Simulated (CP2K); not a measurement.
**Si3H7OF (SMILES O[Si](F)([SiH3])[SiH3]): PM6**

What is the vertical ionisation energy of Si3H7OF at PM6? 

Program for the calculation: CP2K 2026.2.

3 further runs of the same task are left out: 1 that didn't finish, 2 set aside as unsound or not needed.

## Step 1: The structure to begin with

Si3H7OF: 12 atoms, total charge 0, spin state singlet. SMILES: `O[Si](F)([SiH3])[SiH3]`. Geometry: a rough force-field guess. This is one conformer, not always the lowest.

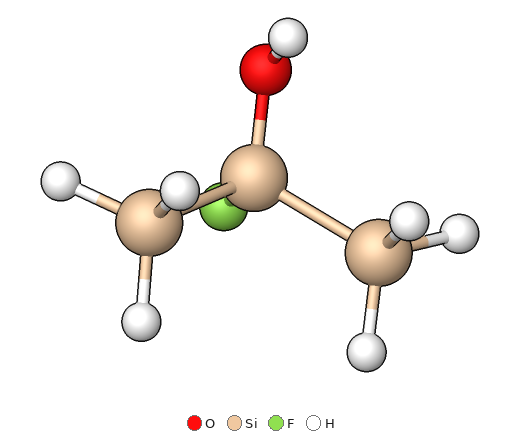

Viewed from a chosen angle; oxygen red, silicon light orange, fluorine green, hydrogen white.

## Step 2: A single-point energy at PM6

calc.inp reads:

```
&FORCE_EVAL
    METHOD QUICKSTEP
    &DFT
        &QS
            METHOD PM6
            EPS_DEFAULT 1.0E-10
            &SE
                &COULOMB
                    CUTOFF [angstrom] 50
                    RC_RANGE [angstrom] 0
                &END COULOMB
                &EXCHANGE
                    CUTOFF [angstrom] 50
                    RC_RANGE [angstrom] 0
                &END EXCHANGE
            &END SE
        &END QS
        &POISSON
            PERIODIC NONE
            POISSON_SOLVER ANALYTIC
        &END POISSON
        &SCF
            SCF_GUESS ATOMIC
            EPS_SCF 1.0E-07
            MAX_SCF 50
            &OT
                MINIMIZER DIIS
                PRECONDITIONER FULL_SINGLE_INVERSE
            &END OT
            &OUTER_SCF
                EPS_SCF 1.0E-07
                MAX_SCF 8
            &END OUTER_SCF
        &END SCF
        &PRINT
            &MOMENTS
                PERIODIC F
                REFERENCE COM
                MAX_MOMENT 1
            &END MOMENTS
            &MO_CUBES
                NLUMO 1
                NHOMO -1
                WRITE_CUBE F
            &END MO_CUBES
            &HIRSHFELD OFF
            &END HIRSHFELD
        &END PRINT
    &END DFT
    &SUBSYS
        &CELL
            ABC 17 16.6 16.7
            PERIODIC NONE
        &END CELL
        &COORD
            O      0.365800     2.046500     0.679600
            Si     0.473500     0.430000     0.659500
            F      1.436500     0.037000     1.842400
            Si    -1.493200    -0.624300     0.887300
            Si     1.274600    -0.358200    -1.388600
            H     -0.258300     2.506400    -0.005800
            H     -1.393000    -2.111600     0.824900
            H     -2.428700    -0.185500    -0.220600
            H     -2.224100    -0.257100     2.216900
            H      2.617600     0.211400    -1.659300
            H      1.342800    -1.836300    -1.366000
            H      0.363600     0.086400    -2.436400
        &END COORD
        &TOPOLOGY
            &CENTER_COORDINATES
            &END CENTER_COORDINATES
        &END TOPOLOGY
    &END SUBSYS
&END FORCE_EVAL

&GLOBAL
    PROJECT_NAME calc
    RUN_TYPE ENERGY
    PRINT_LEVEL MEDIUM
&END GLOBAL
```

Run with:

```sh
$ OMP_NUM_THREADS=1 cp2k.psmp -i calc.inp -o calc.out
```

Log:

```text
CP2K| version string:                                       CP2K version 2026.2
[...]
 GLOBAL| Method name                                                        CP2K
[...]
 GLOBAL| Run type                                                         ENERGY
[...]
                             - Atoms:                                         12
[...]
                             - Spherical basis functions:                     42
[...]
 Number of electrons:                                                         32
[...]
     1 OT DIIS     0.80E-01    0.0     0.23291303       -34.2790917982 -3.43E+01
[...]
    21 OT DIIS     0.80E-01    0.0     0.00000008       -39.6447938305 -2.34E-12
  *** SCF run converged in    21 steps ***
  Core-core repulsion energy [eV]:                           1925.47976365344357
  Core Hamiltonian energy [eV]:                             -1753.13221767155414
  Two-electron integral energy [eV]:                        -2502.27449763640834
  Electronic energy [eV]:                                   -3004.26946648975809
  Total energy [eV]:                                        -1078.78970283631452
  Atomic reference energy [eV]:                              1072.61638016278175
  Heat of formation [kcal/mol]:                              -142.36021407392599
[...]
 SE_DIPOLE| Moment [Debye]          1.60416445      -0.77749642       2.15936503
 SE_DIPOLE| Derivative [a.u.]       0.00000000       0.00000000       0.00000000
 *** WARNING in qs_scf_post_se.F:140 :: Printing of MO cube files not ***
 *** implemented for Semi-Empirical method.                           ***
 ENERGY| Total FORCE_EVAL ( QS ) energy [hartree]            -39.644793830520001
[...]
```

Run time: 1.4 s. Hardware: 1 thread of Intel Xeon 6975P-C (Granite Rapids), shared host; peak memory 0.19 GiB.

## Step 3: The doublet cation

job.inp reads:

```
&GLOBAL
  PROJECT job
  RUN_TYPE ENERGY
  PRINT_LEVEL MEDIUM
&END GLOBAL

&FORCE_EVAL
  METHOD QUICKSTEP
  &DFT
    CHARGE 1
    MULTIPLICITY 2
    UNRESTRICTED_KOHN_SHAM T
    ! Quickstep
    &QS
      METHOD PM6
      EPS_DEFAULT 1.0E-10
      &SE
        &COULOMB
          CUTOFF [angstrom] 50
          RC_RANGE [angstrom] 0
        &END COULOMB
        &EXCHANGE
          CUTOFF [angstrom] 50
          RC_RANGE [angstrom] 0
        &END EXCHANGE
      &END SE
    &END QS
    &POISSON
      PERIODIC NONE
      POISSON_SOLVER ANALYTIC
    &END POISSON
    &SCF
      SCF_GUESS ATOMIC
      EPS_SCF 1.0E-07
      MAX_SCF 150
      ADDED_MOS 8
      &DIAGONALIZATION
        ALGORITHM STANDARD
      &END DIAGONALIZATION
      &MIXING
        METHOD DIRECT_P_MIXING
        ALPHA 0.4
      &END MIXING
    &END SCF
    &PRINT
      &MOMENTS
        PERIODIC F
        REFERENCE COM
        MAX_MOMENT 1
      &END MOMENTS
      &MO ON
        ENERGIES T
        OCCUPATION_NUMBERS T
        NDIGITS 6
        &EACH
          QS_SCF 0
        &END EACH
        ADD_LAST NUMERIC
      &END MO
      &HIRSHFELD OFF
      &END HIRSHFELD
    &END PRINT
  &END DFT
  &SUBSYS
    &CELL
      ABC [angstrom] 17 16.6 16.7
      PERIODIC NONE
    &END CELL
    &COORD
      O      0.365800     2.046500     0.679600
      Si     0.473500     0.430000     0.659500
      F      1.436500     0.037000     1.842400
      Si    -1.493200    -0.624300     0.887300
      Si     1.274600    -0.358200    -1.388600
      H     -0.258300     2.506400    -0.005800
      H     -1.393000    -2.111600     0.824900
      H     -2.428700    -0.185500    -0.220600
      H     -2.224100    -0.257100     2.216900
      H      2.617600     0.211400    -1.659300
      H      1.342800    -1.836300    -1.366000
      H      0.363600     0.086400    -2.436400
    &END COORD
    &TOPOLOGY
      &CENTER_COORDINATES
      &END CENTER_COORDINATES
    &END TOPOLOGY
  &END SUBSYS
&END FORCE_EVAL
```

Run with:

```sh
$ OMP_NUM_THREADS=1 cp2k.psmp -i job.inp -o job.out
```

Log:

```text
CP2K| version string:                                       CP2K version 2026.2
[...]
 GLOBAL| Method name                                                        CP2K
[...]
 GLOBAL| Run type                                                         ENERGY
[...]
                             - Atoms:                                         12
[...]
                             - Spherical basis functions:                     42
[...]
 Number of electrons:                                                         16
[...]
     1 P_Mix/Diag. 0.40E+00    0.0     0.40214595       -33.0686653334 -3.31E+01
[...]
    23 DIIS/Diag.  0.16E-07    0.0     0.00000005       -39.3542724125 -3.55E-14
  *** SCF run converged in    23 steps ***
  Core-core repulsion energy [eV]:                           1925.47976365344357
  Core Hamiltonian energy [eV]:                             -1730.54707503068585
  Two-electron integral energy [eV]:                        -2531.63380327125697
  Electronic energy [eV]:                                   -2996.36397666631410
  Total energy [eV]:                                        -1070.88421301287053
  Atomic reference energy [eV]:                              1072.61638016278175
  Heat of formation [kcal/mol]:                                39.94472657818301
[...]
 SE_DIPOLE| Moment [Debye]          2.40269475       0.46790137       3.75135246
 SE_DIPOLE| Derivative [a.u.]       0.00000000       0.00000000       0.00000000
 ENERGY| Total FORCE_EVAL ( QS ) energy [hartree]            -39.354272412531209
[...]
```

It took 0.91 s on 1 thread of Intel Xeon 6975P-C (Granite Rapids), shared host; peak memory 0.19 GiB.

## Step 4: Outcome

Level: PM6.

| quantity | value |
| --- | --- |
| singlet Si3H7OF: total energy | -39.64479 Eh |
| singlet Si3H7OF: dipole moment | 2.80 D |
| singlet Si3H7OF: heat of formation | -142.4 kcal/mol |
| doublet cation: total energy | -39.35427 Eh |
| doublet cation: HOMO energy (highest over α and β) | -12.83 eV |
| doublet cation: LUMO energy (lowest over α and β) | -7.77 eV |
| doublet cation: heat of formation | 39.9 kcal/mol |
| vertical ionisation energy (to the doublet cation) | 7.905 eV |

What this shows: Removing an electron at fixed nuclei costs 7.91 eV (182 kcal/mol).
